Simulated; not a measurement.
# TiC/GaN/TaC: conductance against the thickness of the layer, part 5 of 6

How fast does the current through TiC/GaN/TaC fall with each added layer? The lower electrode is TiC rock salt(111), the upper one TaC rock salt(111); the barrier is GaN wurtzite(0001) (whole bilayers). In the first transport cell, after relaxation, the nearest pair of electrode and barrier is C–N at 3.14 Å, at a slant, too long for a bond, at the lower face and C–Ga at 2.52 Å, at a slant, at the upper one. A gap without bonds adds to the barrier. All share a net of side 3.062 Å, which strains the lower electrode by +0.0 %, the upper one by -3.3 % and the barrier by -4.9 %, against typed lattice constants near PBE's. The first steps treat the bulk electrodes alone.

PBE DFT, plane waves, PAW files (the session's first sound run).

So far, transmission at the Fermi level (a spin, zone mean): step 5 (the open system: T(E)) 0.0404; step 6 (conductance on a fine mesh, atomic planes in the barrier 4, gap between the …) 0.136; step 7 (conductance, 38 atoms) 0.0351. Also channels of the lower lead: step 5 0.333; step 7 0.36.

## (8) Conductance, atomic planes in the barrier 12, gap between the electrodes 18.51 Å

Level of this step: PBE DFT, plane waves, PAW files; ballistic transmission by layer matching between semi-infinite leads.

System of this step: TiC/GaN/TaC. The cell holds 42 atoms: 16 C, 7 Ti, 6 N, 6 Ga and 7 Ta. Cell: a = 3.062 Å, b = 3.062 Å, c = 67.961 Å, α = 90.0°, β = 90.0°, γ = 120.0°. Regions: left electrode, 15 atoms (8 C and 7 Ti); barrier, 12 atoms (6 N and 6 Ga); right electrode, 15 atoms (8 C and 7 Ta). Vacuum lies along c.

Barrier layers are added or taken out in the middle, and the relaxed faces stay.

File input.yaml:

```yaml
crystal:
  lattice:
    - [3.062, 0.0, 0.0]
    - [-1.531, 2.6517697864, 0.0]
    - [0.0, 0.0, 67.9608600686]
  atoms:
    - { symbol: C, position: [0.66666667, 0.33333333, 0.1030004622] }
    - { symbol: Ti, position: [0.0, 0.0, 0.1214132603] }
    - { symbol: C, position: [0.33333333, 0.66666667, 0.1398260583] }
    - { symbol: Ti, position: [0.66666667, 0.33333333, 0.1582388564] }
    - { symbol: C, position: [0.0, 0.0, 0.1766516544] }
    - { symbol: Ti, position: [0.33333333, 0.66666667, 0.1950644524] }
    - { symbol: C, position: [0.66666667, 0.33333333, 0.2134772505] }
    - { symbol: Ti, position: [0.0, 0.0, 0.2318900485] }
    - { symbol: C, position: [0.33333333, 0.66666667, 0.2503028466] }
    - { symbol: Ti, position: [0.66666667, 0.33333333, 0.2687156446] }
    - { symbol: C, position: [0.0, 0.0, 0.2871284427] }
    - { symbol: Ti, position: [0.33333333, 0.66666667, 0.3055412407] }
    - { symbol: C, position: [0.66666667, 0.33333333, 0.3239540388] }
    - { symbol: Ti, position: [0.0, 0.0, 0.3423668368] }
    - { symbol: C, position: [0.33333333, 0.66666667, 0.3547888744] }
    - { symbol: "N", position: [0.66666667, 0.33333333, 0.3929842992] }
    - { symbol: Ga, position: [0.0, 0.0, 0.4012858734] }
    - { symbol: "N", position: [0.0, 0.0, 0.4312761923] }
    - { symbol: Ga, position: [0.66666667, 0.33333333, 0.4414376616] }
    - { symbol: "N", position: [0.66666667, 0.33333333, 0.4706354403] }
    - { symbol: Ga, position: [0.0, 0.0, 0.4810623304] }
    - { symbol: "N", position: [0.0, 0.0, 0.510113764] }
    - { symbol: Ga, position: [0.66666667, 0.33333333, 0.5202752332] }
    - { symbol: "N", position: [0.66666667, 0.33333333, 0.5494730119] }
    - { symbol: Ga, position: [0.0, 0.0, 0.559899902] }
    - { symbol: "N", position: [0.0, 0.0, 0.5889513356] }
    - { symbol: Ga, position: [0.66666667, 0.33333333, 0.6006279842] }
    - { symbol: C, position: [0.0, 0.0, 0.6271048148] }
    - { symbol: Ta, position: [0.33333333, 0.66666667, 0.6438297619] }
    - { symbol: C, position: [0.66666667, 0.33333333, 0.6633043601] }
    - { symbol: Ta, position: [0.0, 0.0, 0.6827789582] }
    - { symbol: C, position: [0.33333333, 0.66666667, 0.7022535563] }
    - { symbol: Ta, position: [0.66666667, 0.33333333, 0.7217281545] }
    - { symbol: C, position: [0.0, 0.0, 0.7412027526] }
    - { symbol: Ta, position: [0.33333333, 0.66666667, 0.7606773508] }
    - { symbol: C, position: [0.66666667, 0.33333333, 0.7801519489] }
    - { symbol: Ta, position: [0.0, 0.0, 0.7996265471] }
    - { symbol: C, position: [0.33333333, 0.66666667, 0.8191011452] }
    - { symbol: Ta, position: [0.66666667, 0.33333333, 0.8385757433] }
    - { symbol: C, position: [0.0, 0.0, 0.8580503415] }
    - { symbol: Ta, position: [0.33333333, 0.66666667, 0.8775249396] }
    - { symbol: C, position: [0.66666667, 0.33333333, 0.8969995378] }
kpoints:
  mp_grid: { grid: [12, 12, 1] }
scf:
  occupations: { method: fermi_dirac, width: 0.1 }
  max_iter: 150
hamiltonian:
  xc: pbe
output:
  transmission:
    kmesh: [30, 30]
    e_range: [-0.26, 0.27]
    de: 0.0375
    leads: [[6, 8], [34, 36]]
```

The run is started by

```bash
$ dft run input.yaml --threads 4 --pin off --max-ram 12288MiB --backend cpu --events-out ev --progress --plain --runs-dir out
```

Numbers of over 12 decimals in the logs are rounded to 6 here.

The log of the run:

```text
[...]
Crystal: 42 atoms, lattice volume = 551.823 Å³
Basis set: ecut = 420 eV, 10739 PW (Γ)
Bands: 216, of which v1, the nominal top of the filled ones, is band 174 counted from 1 (173 counted from 0)
Symmetry: 6 space group operations
[...]
k-points: 19 of 144 (time reversal used)
[...]
channels       : 3.600000e-1 a spin
[...]
slowest decay  : 0.0110 /Å at (0.2333, 0.0667)
[...]
filled         : 10.8 meV under the level at which it is neutral
    channels       : 1.193333e0 a spin
[...]
slowest decay  : 0.1795 /Å at (0.3333, 0.3000)
  junction   : crystal 0 to crystal 1, 15.66 to 51.56 Å
    transmission   : 1.503903e-2 a spin
[...]
resistance     : 8.8361e-2 Ω µm² beyond half of each lead's own
[key lines of the parts left out:]
SCF converged after 13 iterations
Free energy (F): -116048.244322 eV
Fermi energy:    10.703886 eV
```

Elapsed: 4.1 min, on 4 threads of Arm Neoverse V1, shared host; peak memory 3.5 GiB; 16 min of CPU time.

G = 1.1e13 S/m² (1/G = 0.0903 Ω µm²), 0.30 times the step before of this kind. The largest error estimate is 30 %, from the leads' potential steps. In the worse lead the potential repeats within 24.2 meV, which the program lets pass, though it still puts 30 % of error on the junction's conductance through them.

## (9) Conductance, atomic planes in the barrier 16, gap between the electrodes 23.86 Å

System of this step: TiC/GaN/TaC. The cell holds 46 atoms: 16 C, 7 Ti, 8 N, 8 Ga and 7 Ta. Its edges and angles: a = 3.062 Å, b = 3.062 Å, c = 73.319 Å, α = 90.0°, β = 90.0°, γ = 120.0°. Regions: left electrode, 15 atoms (8 C and 7 Ti); barrier, 16 atoms (8 N and 8 Ga); right electrode, 15 atoms (8 C and 7 Ta). Vacuum lies along c.

Barrier layers are added or taken out in the middle, and the relaxed faces stay.

File input.yaml:

```yaml
crystal:
  lattice:
    - [3.062, 0.0, 0.0]
    - [-1.531, 2.6517697864, 0.0]
    - [0.0, 0.0, 73.3187292422]
  atoms:
    - { symbol: C, position: [0.66666667, 0.33333333, 0.0954735587] }
    - { symbol: Ti, position: [0.0, 0.0, 0.1125408157] }
    - { symbol: C, position: [0.33333333, 0.66666667, 0.1296080726] }
    - { symbol: Ti, position: [0.66666667, 0.33333333, 0.1466753296] }
    - { symbol: C, position: [0.0, 0.0, 0.1637425865] }
    - { symbol: Ti, position: [0.33333333, 0.66666667, 0.1808098435] }
    - { symbol: C, position: [0.66666667, 0.33333333, 0.1978771004] }
    - { symbol: Ti, position: [0.0, 0.0, 0.2149443574] }
    - { symbol: C, position: [0.33333333, 0.66666667, 0.2320116143] }
    - { symbol: Ti, position: [0.66666667, 0.33333333, 0.2490788713] }
    - { symbol: C, position: [0.0, 0.0, 0.2661461282] }
    - { symbol: Ti, position: [0.33333333, 0.66666667, 0.2832133852] }
    - { symbol: C, position: [0.66666667, 0.33333333, 0.3002806421] }
    - { symbol: Ti, position: [0.0, 0.0, 0.3173478991] }
    - { symbol: C, position: [0.33333333, 0.66666667, 0.3288621788] }
    - { symbol: "N", position: [0.66666667, 0.33333333, 0.3642664192] }
    - { symbol: Ga, position: [0.0, 0.0, 0.3719613443] }
    - { symbol: "N", position: [0.0, 0.0, 0.3997600785] }
    - { symbol: Ga, position: [0.66666667, 0.33333333, 0.4091789841] }
    - { symbol: "N", position: [0.66666667, 0.33333333, 0.4362430941] }
    - { symbol: Ga, position: [0.0, 0.0, 0.4459080246] }
    - { symbol: "N", position: [0.0, 0.0, 0.4728364838] }
    - { symbol: Ga, position: [0.66666667, 0.33333333, 0.4822553894] }
    - { symbol: "N", position: [0.66666667, 0.33333333, 0.5093194994] }
    - { symbol: Ga, position: [0.0, 0.0, 0.5189844299] }
    - { symbol: "N", position: [0.0, 0.0, 0.5459128891] }
    - { symbol: Ga, position: [0.66666667, 0.33333333, 0.5553317947] }
    - { symbol: "N", position: [0.66666667, 0.33333333, 0.5823959047] }
    - { symbol: Ga, position: [0.0, 0.0, 0.5920608352] }
    - { symbol: "N", position: [0.0, 0.0, 0.6189892944] }
    - { symbol: Ga, position: [0.66666667, 0.33333333, 0.6298126555] }
    - { symbol: C, position: [0.0, 0.0, 0.6543546545] }
    - { symbol: Ta, position: [0.33333333, 0.66666667, 0.6698574026] }
    - { symbol: C, position: [0.66666667, 0.33333333, 0.6879088671] }
    - { symbol: Ta, position: [0.0, 0.0, 0.7059603316] }
    - { symbol: C, position: [0.33333333, 0.66666667, 0.7240117961] }
    - { symbol: Ta, position: [0.66666667, 0.33333333, 0.7420632607] }
    - { symbol: C, position: [0.0, 0.0, 0.7601147252] }
    - { symbol: Ta, position: [0.33333333, 0.66666667, 0.7781661897] }
    - { symbol: C, position: [0.66666667, 0.33333333, 0.7962176542] }
    - { symbol: Ta, position: [0.0, 0.0, 0.8142691187] }
    - { symbol: C, position: [0.33333333, 0.66666667, 0.8323205832] }
    - { symbol: Ta, position: [0.66666667, 0.33333333, 0.8503720478] }
    - { symbol: C, position: [0.0, 0.0, 0.8684235123] }
    - { symbol: Ta, position: [0.33333333, 0.66666667, 0.8864749768] }
    - { symbol: C, position: [0.66666667, 0.33333333, 0.9045264413] }
kpoints:
  mp_grid: { grid: [12, 12, 1] }
scf:
  occupations: { method: fermi_dirac, width: 0.1 }
  max_iter: 150
hamiltonian:
  xc: pbe
output:
  transmission:
    kmesh: [30, 30]
    e_range: [-0.26, 0.27]
    de: 0.0375
    leads: [[6, 8], [38, 40]]
```

The log of the run:

```text
[...]
Crystal: 46 atoms, lattice volume = 595.327 Å³
Basis set: ecut = 420 eV, 11597 PW (Γ)
Bands: 238, of which v1, the nominal top of the filled ones, is band 192 counted from 1 (191 counted from 0)
Symmetry: 6 space group operations
[...]
k-points: 19 of 144 (time reversal used)
[...]
channels       : 3.600000e-1 a spin
[...]
slowest decay  : 0.0110 /Å at (0.2333, 0.0667)
[...]
filled         : 11.0 meV under the level at which it is neutral
    channels       : 1.193333e0 a spin
[...]
slowest decay  : 0.1795 /Å at (0.3333, 0.3000)
  junction   : crystal 0 to crystal 1, 15.66 to 56.92 Å
    transmission   : 5.187872e-3 a spin
[...]
resistance     : 4.4628e-1 Ω µm² beyond half of each lead's own
[key lines of the parts left out:]
SCF converged after 14 iterations
Free energy (F): -124383.760413 eV
Fermi energy:    10.722363 eV
```

It took 5.1 min on 4 threads; peak memory 4.1 GiB; 19 min of CPU time.

G = 2.2e12 S/m² (1/G = 0.448 Ω µm²), 0.20 times the step before of this kind. The largest error estimate is 39 %, from the mesh across the current. In the worse lead the potential repeats within 24.2 meV, which the program lets pass, though it still puts 29 % of error on the junction's conductance through them.

## (10) The series together

Times are for 4 threads of Arm Neoverse V1, shared host. The series side by side:

| no. | gap between the electrodes (Å) | junction conductance (S/m²) | resistance-area product beyond the leads (Ω um²) | time | memory (GiB) |
| --- | --- | --- | --- | --- | --- |
| 1 | 7.79 | 1.26e14 | 0.006001 | 2.6 min | 2.6 |
| 2 | 13.15 | 3.72e13 | 0.02496 | 3.3 min | 3.0 |
| 3 | 18.51 | 1.11e13 | 0.08836 | 4.1 min | 3.5 |
| 4 | 23.86 | 2.23e12 | 0.4463 | 5.1 min | 4.1 |

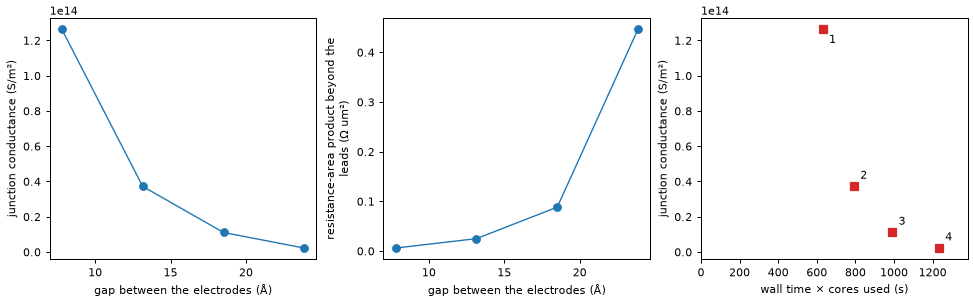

The series as plots; the last panel sets the first result against cost, with the runs numbered as in the table.

The runs together. Table of transmission, zone mean by energy, zero at the Fermi level:

| energy (eV) | 7.79 | 13.15 | 18.51 | 23.86 |
| --- | --- | --- | --- | --- |
| -0.260 | 0.0980 | 0.0310 | 0.00237 | 6.2e-4 |
| -0.223 | 0.0944 | 0.0258 | 0.00220 | 4.0e-4 |
| -0.185 | 0.101 | 0.0425 | 0.00494 | 6.8e-4 |
| -0.147 | 0.101 | 0.0421 | 0.00754 | 0.00121 |
| -0.110 | 0.103 | 0.0470 | 0.00919 | 0.00149 |
| -0.072 | 0.107 | 0.0494 | 0.0111 | 0.00190 |
| -0.035 | 0.139 | 0.0477 | 0.0125 | 0.00217 |
| 0.003 | 0.136 | 0.0351 | 0.0150 | 0.00519 |
| 0.040 | 0.133 | 0.0385 | 0.0105 | 0.00180 |
| 0.077 | 0.123 | 0.0312 | 0.0120 | 0.00244 |
| 0.115 | 0.117 | 0.0229 | 0.00562 | 8.7e-4 |
| 0.152 | 0.101 | 0.0190 | 0.00353 | 5.6e-4 |
| 0.190 | 0.0922 | 0.0183 | 0.00305 | 4.6e-4 |
| 0.228 | 0.0820 | 0.0143 | 0.00230 | 3.8e-4 |
| 0.265 | 0.0772 | 0.0113 | 0.00122 | 1.6e-4 |

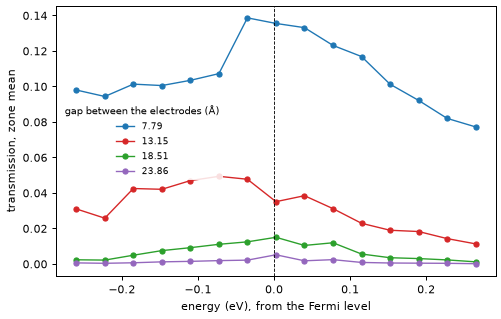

Transmission, zone mean against energy.

## (11) Fit against thickness

This step: Fit of the logarithm of the conductance against the barrier's thickness, from PBE DFT, plane waves, PAW files.

No new run: the logarithm is fitted against the thickness.

This step gave:

```
decay constant of the conductance : 0.25 Å⁻¹
r.m.s. misfit of ln G             : 0.11
```

From the end points alone, β = ln(1.26e+14 / 2.23e+12) / 16.07 Å = 4.04 / 16.07 Å = 0.25 Å⁻¹. One end point carries an error estimate of 62 %; a factor of 1.6 on it would move β by 0.03 Å⁻¹.

(Continued in part 6 of 6.)

[Logs are printed without paths, hosts, clocks, repeated set-up lines and the standing remarks that a program may print on its own settings, such as how far it seeks lower states.]

[Hosts, paths, dates, database ids (printed as entryN), source tags and the programs' standing remarks are cut or masked in the printed files.]
